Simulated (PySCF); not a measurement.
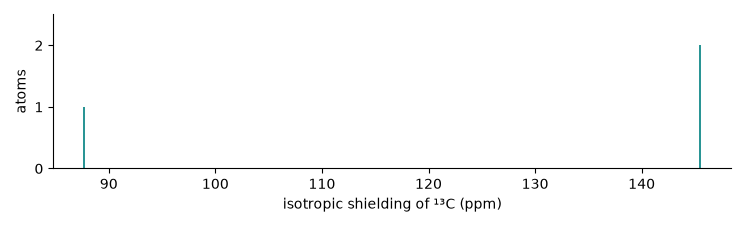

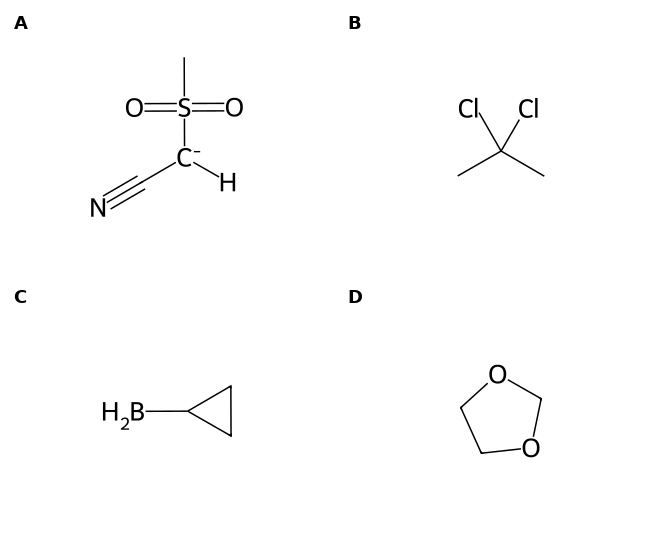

The sticks are computed shieldings of one of the molecules, for one fixed geometry (GFN2-xTB) with near-equal lines merged to their mean. Low shielding means a high chemical shift. Method: GIAO PBE0/pcSseg-1 NMR shielding, non-relativistic, gas phase (PySCF 2.14.0).

### Which molecule gives this pattern?

B, `CC(C)(Cl)Cl`. Its 3 C atoms give lines at 87.7, 145.5 (2 atoms) ppm.

The geometry is semi-empirical. Around B such bond lengths and angles can be off by a tenth of an ångström or more and by several degrees, and values that hang on the shape move with them.

Run times: 4 timed runs behind this (PBE0/pcSseg-1 NMR shielding; inputs of 11 atoms) took 6 to 13 s of wall time each, on one thread (processor not recorded).
